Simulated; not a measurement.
**C3H6O2: ladder of methods at one geometry**

How do the methods compare on C3H6O2, in result and in cost? Wanted for C3H6O2: a ladder of methods at one geometry. SMILES: COC(C)=O.

All numbers are computed with the Python package of the program. The levels of theory stand in the script.

## 1. The system

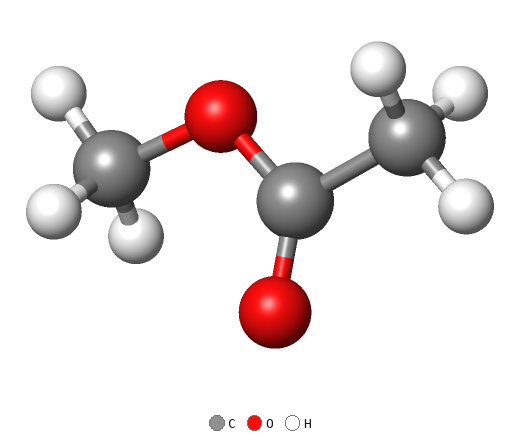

The starting structure, viewed from a chosen angle; carbon grey, oxygen red, hydrogen white.

The script holds or builds the structure itself.

## 2. The code

File methods_c3h6o2.py:

```python
from pathlib import Path
import logging
import sys

import dft
import numpy as np

logging.basicConfig(stream=sys.stdout, format='[%(levelname)s] %(message)s')
log = logging.getLogger('dft_job')
log.setLevel(logging.INFO)


def main() -> None:
    mol = (
        dft.Crystal.molecule()
        .atom('C', (1.8206, 0.2673, 0.1483))
        .atom('O', (0.4691, 0.16, 0.5971))
        .atom('C', (-0.4206, -0.1204, -0.3942))
        .atom('C', (-1.8049, -0.2131, 0.1708))
        .atom('O', (-0.1438, -0.276, -1.5751))
        .atom('H', (1.9213, 1.0837, -0.5737))
        .atom('H', (2.4485, 0.4924, 1.0149))
        .atom('H', (2.1567, -0.6794, -0.2862))
        .atom('H', (-2.5105, -0.4386, -0.634))
        .atom('H', (-2.0856, 0.7415, 0.6226))
        .atom('H', (-1.8508, -1.0174, 0.9094))
    )

    calc = (
        mol.calculation()
        .basis(gaussian='cc-pVDZ')
        .scf(lower_state_search='standard')
    )

    log.info('functional    E (Ha)        dipole (D)   HOMO (eV)  LUMO (eV)')
    for name in ['hf', 'lda', 'r2scan0', 'revpbe']:
        r = calc.functional(name).forces().orbitals().run(runs_dir='runs').report
        lines = Path(r['orbitals_path']).read_text().splitlines()
        field_of = lambda key: [line.split('=')[1].strip() for line in lines if line.startswith(key)]
        orbitals = [(27.211386 * float(e), s, float(n)) for e, s, n in zip(field_of('Ene='), field_of('Spin='), field_of('Occup='))]
        homo = max(e for e, _, n in orbitals if n > 0.5)
        lumo = min(e for e, _, n in orbitals if n < 0.5)
        dipole = 4.803205 * np.linalg.norm(r['charge_distribution']['dipole_moment_e_ang'])
        log.info(f'{name:10s} {r["free_energy_ev"] / 27.211386246:14.6f} {dipole:9.3f} {homo:11.3f} {lumo:10.3f}')


if __name__ == '__main__':
    main()
```

## 3. The calls as engine input

The engine receives this input (first run):

```yaml
crystal:
  periodic: [false, false, false]
  atoms:
    - { symbol: C, position_ang: [1.8206, 0.2673, 0.1483] }
    - { symbol: O, position_ang: [0.4691, 0.16, 0.5971] }
    - { symbol: C, position_ang: [-0.4206, -0.1204, -0.3942] }
    - { symbol: C, position_ang: [-1.8049, -0.2131, 0.1708] }
    - { symbol: O, position_ang: [-0.1438, -0.276, -1.5751] }
    - { symbol: H, position_ang: [1.9213, 1.0837, -0.5737] }
    - { symbol: H, position_ang: [2.4485, 0.4924, 1.0149] }
    - { symbol: H, position_ang: [2.1567, -0.6794, -0.2862] }
    - { symbol: H, position_ang: [-2.5105, -0.4386, -0.634] }
    - { symbol: H, position_ang: [-2.0856, 0.7415, 0.6226] }
    - { symbol: H, position_ang: [-1.8508, -1.0174, 0.9094] }
basis:
  gaussian:
    orbitals: cc-pVDZ
hamiltonian:
  xc: hf
scf:
  lower_state_search: standard
output:
  orbitals: {}
  forces: true
```

## 4. Launch

Run with:

```sh
$ python methods_c3h6o2.py
```

The log of the run:

```text
[INFO] functional    E (Ha)        dipole (D)   HOMO (eV)  LUMO (eV)
[INFO] hf            -266.852175     1.971     -12.067      4.864
[INFO] lda           -266.210621     1.752      -6.066     -0.826
[INFO] r2scan0       -268.222183     1.837      -7.968      0.610
[INFO] revpbe        -268.320904     1.719      -5.846     -0.538
```

Run time: 14 s. Hardware: 1 thread of Arm Neoverse V1, shared host; peak memory 0.27 GiB.

## 5. Inputs of later runs

The engine's inputs for the other runs:

Run 2, against run 1:

```diff
@@ -19 +19 @@
-  xc: hf
+  xc: lda
```

Run 3, against run 1:

```diff
@@ -19 +19 @@
-  xc: hf
+  xc: r2scan0
```

Run 4, against run 1:

```diff
@@ -19 +19 @@
-  xc: hf
+  xc: revpbe
```

Lines on the test bed's own set-up are left out of the output.

## 6. The engine's runs

The 4 runs, in the order started:

```
run  functional  energy (eV)  SCF cycles  CPU time (s)
  1          hf   -7261.4176          14           1.5
  2         lda   -7243.9600          18             2
  3     r2scan0   -7298.6974          18           6.9
  4      revpbe   -7301.3837          19           3.1
```

Totals under unlike functionals or potentials can't be compared directly.

The fields below are those of run 1.

## 7. The molecule's orbitals and density

Orbitals, density, ELF and potential are computed afterwards from the orbital file.

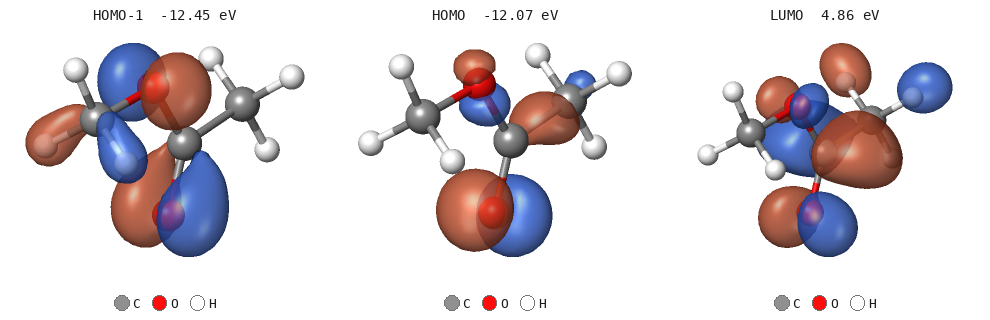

Frontier orbitals at Hartree-Fock/cc-pVDZ; each surface holds 70 % of the orbital's density, blue and red mark the sign.

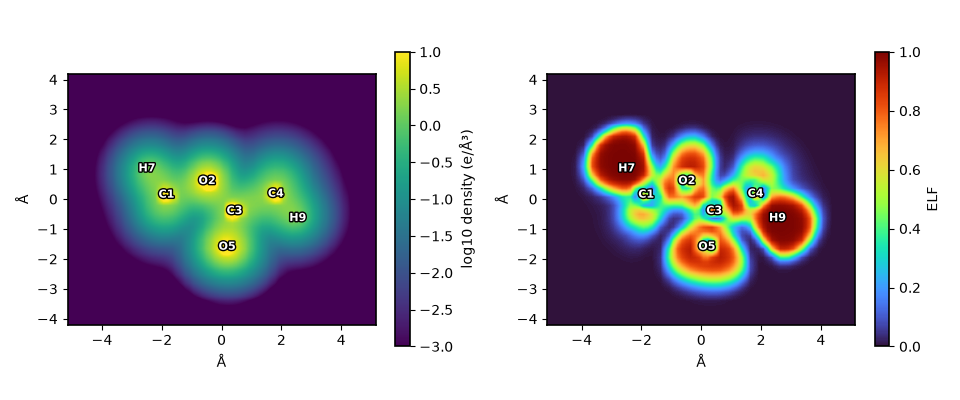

Density (left) and ELF (right) in a plane through or near 7 of the atoms.

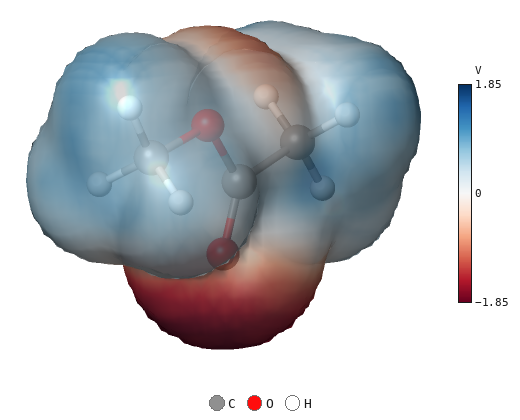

The potential that a unit positive charge feels on the 0.002 e/bohr³ surface, from -1.85 V near O5 to 1.08 V near C3.

## 8. Summary of results

| quantity | value |
| --- | --- |
| runs compared | 4 |
| HOMO-LUMO gap of the mean field (Hartree-Fock/cc-pVDZ) | 16.93 eV |

What this shows: The dearest, run 3 (r2scan0), took some 4.6 times as long as run 1 (hf). What to keep in mind:
- The geometry is a force-field or estimated start, not a minimum of this method, and the basis set is short of its limit. A lower total doesn't mark the better method: functionals have no common bound, and MP2 and coupled cluster aren't variational.
- Levels such as HOMO and LUMO are orbital energies: with these approximate functionals they aren't the ionisation energy and electron affinity, and their gap isn't the fundamental gap.
